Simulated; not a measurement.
CH6BCl: geometry relaxation

The run: geometry relaxation of CH6BCl. Method and program: RKS B3LYP/def2-SVP.

The input holds or restrains some coordinates. It belongs to a series of runs on one base structure; here: pulled along the bonds that form and break, towards end B.

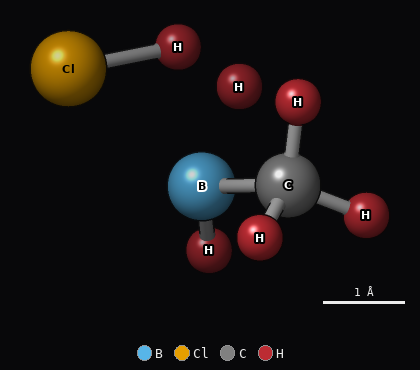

**Figure 1.** The structure as given in the input (ball-and-stick view, seen at a tilt). Bond lengths as drawn: B–C 1.60 Å, B–H 1.19 Å, Cl–H 1.52 Å and C–H 1.11 Å.

## Input
```yaml
crystal:
  periodic: [false, false, false]
  atoms:
    - { symbol: B, position_ang: [0.0, 0.0, 0.0] }
    - { symbol: Cl, position_ang: [0.0, 0.0, 2.21] }
    - { symbol: C, position_ang: [1.3856, 0.0, -0.8] }
    - { symbol: H, position_ang: [1.7152, -1.0462, -0.9702] }
    - { symbol: H, position_ang: [1.2491, 0.508, -1.7774] }
    - { symbol: H, position_ang: [2.1552, 0.5381, -0.2082] }
    - { symbol: H, position_ang: [-1.0305, 0.0, -0.595] }
    - { symbol: H, position_ang: [0.0668, 1.4124, 0.4698] }
    - { symbol: H, position_ang: [0.0595, 1.2578, 1.3665] }
basis:
  gaussian: { orbitals: def2-SVP }
hamiltonian:
  xc: b3lyp
relax:
  f_tol: 0.15
  max_steps: 25
  restrain:
    - { distance: [0, 7], at: 1.19, k: 30.0 }
    - { distance: [8, 1], at: 1.37, k: 30.0 }
    - { distance: [0, 1], at: 3.06, k: 30.0 }
    - { distance: [8, 7], at: 1.86, k: 30.0 }
```

Command:
```bash
dft run input.yaml --threads 1 --pin off --max-ram 2048MiB --backend cpu --events-out ev --progress --plain --runs-dir out
```

## Output
```
The last accepted step is kept in [file] (removed where the run ends without a failure and the disk answers)
Engine: dft, aarch64-unknown-linux-gnu
Functional definition: B3LYP
  parameter a0 = 0.2
  parameter ax = 0.72
  parameter ac = 0.81
  exchange = (1 - a0 - ax)*slater_x + ax*b88_x + a0*exact_x
  correlation = (1 - ac)*vwn_rpa_c + ac*lyp_c
830 factors; integrals over basis functions are off by at most 3.9e-4 eV
mean field evaluation 1: about -14322.2721 eV, gradient 4.3e1 eV
mean field evaluation 2: about -14319.2354 eV, gradient 5.2e1 eV
mean field evaluation 4: about -14327.0482 eV, gradient 2.9e0 eV
mean field evaluation 8: about -14327.0912 eV, gradient 8.2e-2 eV
mean field evaluation 16: about -14327.0912 eV, gradient 3.0e-5 eV
mean field -14327.09122909 eV, -526.5108914177 hartree, gradient 3.0e-5 eV, S^2 0.000000; 0 other end points of the search recorded, 0 dependent functions left out
the calculation of the forces begins
reference -14327.09144654 eV, -526.5108994090 hartree; 17, 17 occupied and 59, 59 virtual orbitals, 830 factors
relax step   1: F+E_penalty+E_count = -14327.09122909 eV  Δ(F+E_penalty+E_count) = +0.000e0 eV  max|allowed force component| = 3.291e0 eV/Å  E_restraint = 26.04407468 eV  max|allowed force component, restraints' pulls added| = 3.256e1 eV/Å  Δτ_max = 0.0000 Å  (25 SCF iters, accepted)
  distance B 0 - H 7 = 1.4900 Å
  distance H 8 - Cl 1 = 1.5156 Å
  distance B 0 - Cl 1 = 2.2100 Å
  distance H 8 - H 7 = 0.9100 Å
these checks for a lower state are left out or cut short: starts, cluster_reference, orbital_swaps, neighbouring_geometries, increment
831 factors; integrals over basis functions are off by at most 1.3e-3 eV
mean field -14327.49581980 eV, -526.5257598520 hartree, gradient 1.5e-5 eV, S^2 0.000000; 0 other end points of the search recorded, 0 dependent functions left out
[... from here on the field's lines of each further geometry are left out, up to the last ...]
relax step   2: F+E_penalty+E_count = -14327.49581980 eV  Δ(F+E_penalty+E_count) = -4.046e-1 eV  max|allowed force component| = 4.169e0 eV/Å  E_restraint = 10.56996909 eV  max|allowed force component, restraints' pulls added| = 1.958e1 eV/Å  Δτ_max = 0.1950 Å  (33 SCF iters, accepted)
relax step   3: F+E_penalty+E_count = -14328.12317697 eV  Δ(F+E_penalty+E_count) = -6.274e-1 eV  max|allowed force component| = 2.611e0 eV/Å  E_restraint = 2.00879364 eV  max|allowed force component, restraints' pulls added| = 8.527e0 eV/Å  Δτ_max = 0.1948 Å  (27 SCF iters, accepted)
relax step   4: F+E_penalty+E_count = -14328.49470714 eV  Δ(F+E_penalty+E_count) = -3.715e-1 eV  max|allowed force component| = 1.502e0 eV/Å  E_restraint = 0.03800614 eV  max|allowed force component, restraints' pulls added| = 1.503e0 eV/Å  Δτ_max = 0.1945 Å  (26 SCF iters, accepted)
relax step   5: F+E_penalty+E_count = -14328.61930805 eV  Δ(F+E_penalty+E_count) = -1.246e-1 eV  max|allowed force component| = 8.534e-1 eV/Å  E_restraint = 0.01510559 eV  max|allowed force component, restraints' pulls added| = 5.225e-1 eV/Å  Δτ_max = 0.1999 Å  (27 SCF iters, accepted)
relax step   6: F+E_penalty+E_count = -14328.65527111 eV  Δ(F+E_penalty+E_count) = -3.596e-2 eV  max|allowed force component| = 1.433e0 eV/Å  E_restraint = 0.01070475 eV  max|allowed force component, restraints' pulls added| = 1.284e0 eV/Å  Δτ_max = 0.1929 Å  (27 SCF iters, accepted)
relax step   7: F+E_penalty+E_count = -14328.65235658 eV  Δ(F+E_penalty+E_count) = +2.915e-3 eV  max|allowed force component| = 1.180e0 eV/Å  E_restraint = 0.02005717 eV  max|allowed force component, restraints' pulls added| = 1.038e0 eV/Å  Δτ_max = 0.1894 Å  (27 SCF iters, rejected (line search))
relax step   8: F+E_penalty+E_count = -14328.72109455 eV  Δ(F+E_penalty+E_count) = -6.582e-2 eV  max|allowed force component| = 8.527e-1 eV/Å  E_restraint = 0.01961994 eV  max|allowed force component, restraints' pulls added| = 1.936e-1 eV/Å  Δτ_max = 0.0919 Å  (27 SCF iters, accepted)
the calculation of the forces begins
reference -14328.72403271 eV, -526.5708958441 hartree; 17, 17 occupied and 59, 59 virtual orbitals, 830 factors
relax step   9: F+E_penalty+E_count = -14328.72380438 eV  Δ(F+E_penalty+E_count) = -2.710e-3 eV  max|allowed force component| = 8.360e-1 eV/Å  E_restraint = 0.02041610 eV  max|allowed force component, restraints' pulls added| = 3.579e-2 eV/Å  Δτ_max = 0.0313 Å  (27 SCF iters, accepted)
```

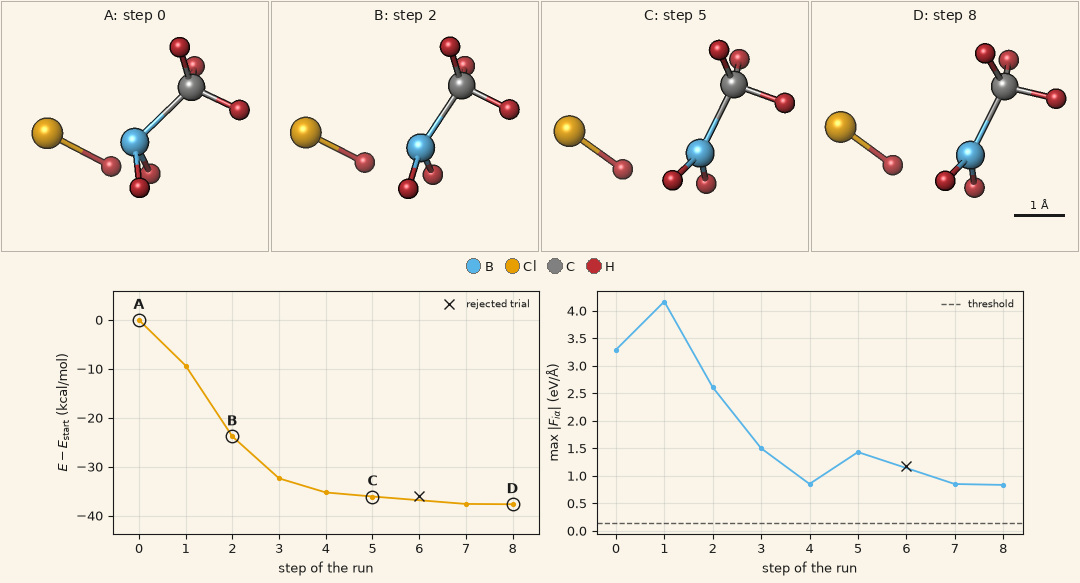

**Figure 2.** Frames of the restrained relaxation (ball-and-stick view, seen at a tilt) above the curves, on which the letters mark them (the first geometry is step 0 here and step 1 in the log).

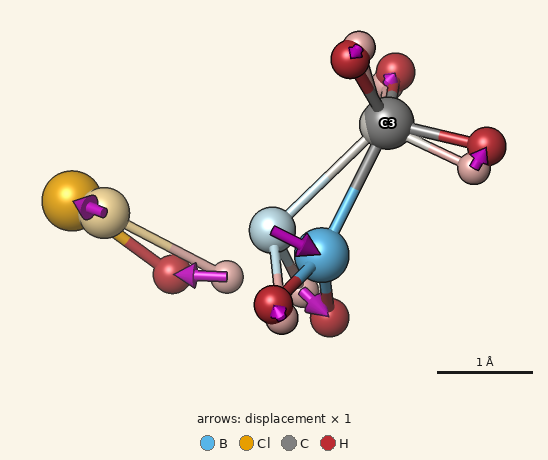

**Figure 3.** Start (faint) and end (solid) with the displacements as pink arrows, at true length (ball-and-stick view, seen at a tilt). The two geometries are laid on each other by the best rigid fit. Over 8 geometry steps the energy falls by 37.6 kcal/mol. Largest force component: 3.3 eV/Å at the start, 0.84 eV/Å at the end. The line search rejected the trial step at point 6 (counted from 0) and went back. B1 moves most after the best rigid fit: 0.59 Å. Largest moves by element: B 0.59 Å, H 0.59 Å, Cl 0.45 Å, C 0.07 Å. Among the contacts that change: B1–H8 1.490 → 1.202 Å, Cl2–H9 1.516 → 1.335 Å, B1–C3 1.600 → 1.556 Å, B1–H7 1.190 → 1.206 Å. Among the angles that change: C3–B1–H8 96.8° → 120.0°, H7–B1–H8 101.3° → 117.3°, B1–C3–H5 109.5° → 103.6°. (Atoms are counted from 1 in the order of the input.)

```
  distance B 0 - H 7 = 1.2019 Å
  distance H 8 - Cl 1 = 1.3351 Å
  distance B 0 - Cl 1 = 3.0617 Å
  distance H 8 - H 7 = 1.8606 Å
830 factors; integrals over basis functions are off by at most 8.3e-4 eV
mean field -14328.72380438 eV, -526.5708874530 hartree, gradient 9.6e-6 eV, S^2 0.000000; 1 other end points of the search recorded, 0 dependent functions left out
the calculation of the forces begins
reference -14328.72403271 eV, -526.5708958441 hartree; 17, 17 occupied and 59, 59 virtual orbitals, 830 factors
Total energy: -14328.72403271 eV, -526.5708958441 hartree
Atom 0 at     0.011849     0.460124    -0.372556 Å, force     0.065870    -0.306418    -0.166938 eV/Å
Atom 1 at     0.078360    -0.010578     2.651991 Å, force    -0.131692     0.826688    -0.566180 eV/Å
Atom 2 at     1.421241     0.009306    -0.853232 Å, force     0.035787     0.000450     0.029115 eV/Å
Atom 3 at     1.556128    -1.080423    -0.931830 Å, force    -0.002384     0.013948     0.006558 eV/Å
Atom 4 at     1.481301     0.403572    -1.891715 Å, force     0.001842     0.004823    -0.022102 eV/Å
Atom 5 at     2.266480     0.459242    -0.308013 Å, force    -0.031989    -0.022701    -0.019727 eV/Å
Atom 6 at    -0.978445    -0.198054    -0.574365 Å, force    -0.009247     0.001019     0.008259 eV/Å
Atom 7 at    -0.141768     1.558573     0.090510 Å, force    -0.055781     0.318181     0.122207 eV/Å
Atom 8 at    -0.094246     1.068339     1.884709 Å, force     0.127594    -0.835990     0.608807 eV/Å
Dipole moment:     0.101712     0.160891    -0.172535 e Å
```

## Trajectory as extended XYZ (Å, eV, eV/Å), 9 frames, from step=1 to step=9
```
9
Properties=species:S:1:pos:R:3:forces:R:3 step=1 energy=-14327.09123
B     0.0000    0.0000    0.0000    1.2232   3.2912   0.2707
Cl    0.0000    0.0000    2.2100   -0.0678  -2.3584   0.8327
C     1.3856    0.0000   -0.8000   -0.1154  -0.7909   1.2066
H     1.7152   -1.0462   -0.9702    0.1814   0.2461  -0.1707
H     1.2491    0.5080   -1.7774   -0.1067  -0.1700   0.2735
H     2.1552    0.5381   -0.2082    0.0020  -0.3096  -0.3516
H    -1.0305    0.0000   -0.5950   -0.7052  -0.6746   0.6779
H     0.0668    1.4124    0.4698   -0.3081   0.6318  -1.6325
H     0.0595    1.2578    1.3665   -0.1032   0.1345  -1.1067
9
Properties=species:S:1:pos:R:3:forces:R:3 step=2 energy=-14327.49582
B     0.0092    0.0862   -0.1246    0.8716   4.1685   0.2196
Cl    0.0006   -0.0024    2.3798    0.0632   0.6693  -0.6378
C     1.3971   -0.0040   -0.8037    0.4539  -1.2304   0.7064
H     1.7175   -1.0468   -0.9720    0.2626   0.1062  -0.2984
H     1.2513    0.5058   -1.7763    0.0277  -0.0787   0.0568
H     2.1571    0.5355   -0.2107    0.0587  -0.2071  -0.3040
H    -1.0495   -0.0069   -0.5993   -1.0895  -1.0986   0.2428
H     0.0619    1.3977    0.2754   -0.4902  -0.7631  -0.0647
H     0.0556    1.2051    1.5269   -0.1579  -1.5662   0.0793
9
Properties=species:S:1:pos:R:3:forces:R:3 step=3 energy=-14328.12318
B     0.0175    0.2049   -0.2750   -0.0117   2.6106   0.1759
Cl    0.0012    0.0230    2.5164    0.0659   1.2172  -0.7769
C     1.4134   -0.0203   -0.8064    0.6555  -0.9833   0.1483
H     1.7240   -1.0526   -0.9780    0.2745  -0.2163  -0.3489
H     1.2564    0.5015   -1.7758    0.2762  -0.0533  -0.1195
H     2.1592    0.5323   -0.2154    0.1250  -0.1358  -0.2451
H    -1.0739   -0.0323   -0.6029   -0.7987  -1.2044  -0.0802
H     0.0500    1.3663    0.1197   -0.4711   0.2304   0.4258
H     0.0531    1.1471    1.7129   -0.1155  -1.4652   0.8205
9
Properties=species:S:1:pos:R:3:forces:R:3 step=4 energy=-14328.49471
B     0.0182    0.3465   -0.4083   -1.5021  -0.2763   0.3782
Cl   -0.0007    0.0268    2.6195    0.0413   0.6312  -0.3319
C     1.4375   -0.0493   -0.8152   -0.2302   0.0713  -0.0605
H     1.7343   -1.0812   -1.0001   -0.0063  -0.2479  -0.1478
H     1.3090    0.4840   -1.7910    0.4596  -0.0617  -0.2450
H     2.1824    0.5114   -0.2357    0.1924  -0.1219  -0.1456
H    -1.1368   -0.1397   -0.6173    1.4093   0.1424   0.0152
H    -0.0008    1.4472    0.0631   -0.2973   0.5619   0.1061
H     0.0577    1.1244    1.8805   -0.0666  -0.6990   0.4315
9
Properties=species:S:1:pos:R:3:forces:R:3 step=5 energy=-14328.61931
B     0.0377    0.4118   -0.3402   -0.4268  -0.2949  -0.2859
Cl   -0.0069    0.0085    2.6915   -0.0459   0.8534  -0.7945
C     1.4346   -0.0372   -0.8209   -0.1883   0.3149   0.0483
H     1.6772   -1.0925   -0.9790   -0.0717  -0.1126  -0.0314
H     1.3193    0.4584   -1.8205    0.2848  -0.1427  -0.0751
H     2.2439    0.5055   -0.3077    0.0921  -0.1578  -0.1234
H    -1.0396   -0.1454   -0.5175    0.5225   0.0210   0.0877
H    -0.0027    1.5642    0.0054   -0.2025   0.2923   0.3500
H    -0.0624    0.9968    1.7843    0.0357  -0.7737   0.8242
9
Properties=species:S:1:pos:R:3:forces:R:3 step=6 energy=-14328.65527
B     0.0364    0.4249   -0.3699    0.2376  -0.1073   0.4021
Cl    0.0033   -0.0025    2.6523   -0.1891   1.3986  -0.8689
C     1.4368   -0.0316   -0.8578   -0.0756   0.4106  -0.2194
H     1.6264   -1.1018   -1.0191   -0.0937   0.0066   0.0103
H     1.3984    0.4625   -1.8657    0.1873  -0.1823   0.0455
H     2.2796    0.4512   -0.3334   -0.0632  -0.1211  -0.0577
H    -0.9761   -0.2046   -0.4979   -0.1018  -0.0792  -0.1489
H    -0.0549    1.5467    0.0878   -0.0981   0.1069  -0.0887
H    -0.1491    1.1252    1.8992    0.1964  -1.4327   0.9257
9
Properties=species:S:1:pos:R:3:forces:R:3 step=7 energy=-14328.65236 accepted=F
B     0.0062    0.4420   -0.3368   -0.2807  -0.2089  -1.1795
Cl    0.0803    0.0326    2.6966   -0.0400   0.7827  -0.6182
C     1.4107    0.0378   -0.8661   -0.0496  -0.3417   0.4214
H     1.4831   -1.0515   -0.9545    0.1453  -0.2283  -0.0746
H     1.5407    0.4325   -1.8875   -0.1570   0.1761  -0.1493
H     2.2500    0.4015   -0.2762    0.3798   0.2208   0.1856
H    -0.9326   -0.2506   -0.6764   -0.0266   0.1096   0.3952
H    -0.2337    1.5305    0.1023    0.0015   0.2848   0.3911
H    -0.0038    1.0954    1.8940    0.0272  -0.7950   0.6283
9
Properties=species:S:1:pos:R:3:forces:R:3 step=8 energy=-14328.72110
B     0.0183    0.4535   -0.3692   -0.0093  -0.4386  -0.1541
Cl    0.0527    0.0028    2.6609   -0.1007   0.8373  -0.5713
C     1.4243    0.0033   -0.8540   -0.0418   0.0571  -0.1018
H     1.5606   -1.0831   -0.9578   -0.0113  -0.0017  -0.0134
H     1.4671    0.4304   -1.8841    0.0326  -0.0611   0.0381
H     2.2709    0.4436   -0.3108    0.0644   0.0323   0.0418
H    -0.9697   -0.2133   -0.5694    0.0238   0.0566   0.0158
H    -0.1382    1.5497    0.0918   -0.0555   0.3706   0.1248
H    -0.0851    1.0832    1.8882    0.0978  -0.8527   0.6202
9
Properties=species:S:1:pos:R:3:forces:R:3 step=9 energy=-14328.72380
B     0.0118    0.4601   -0.3726    0.0659  -0.3064  -0.1669
Cl    0.0784   -0.0106    2.6520   -0.1317   0.8267  -0.5662
C     1.4212    0.0093   -0.8532    0.0358   0.0004   0.0291
H     1.5561   -1.0804   -0.9318   -0.0024   0.0139   0.0066
H     1.4813    0.4036   -1.8917    0.0018   0.0048  -0.0221
H     2.2665    0.4592   -0.3080   -0.0320  -0.0227  -0.0197
H    -0.9784   -0.1981   -0.5744   -0.0092   0.0010   0.0083
H    -0.1418    1.5586    0.0905   -0.0558   0.3182   0.1222
H    -0.0942    1.0683    1.8847    0.1276  -0.8360   0.6088
```

## Results in brief

```csv
quantity,value
outcome,converged under the restraints of the input
total energy,−14328.7240 eV
mean-field energy,−14328.7240 eV
"largest force (length of the vector) at the end, held atoms and coordinates included",1.042 eV/Å
hardware,"1 thread of Arm Neoverse V2, 24 GiB of memory available, shared host"
wall time,23 s
peak memory,0.16 GiB
```
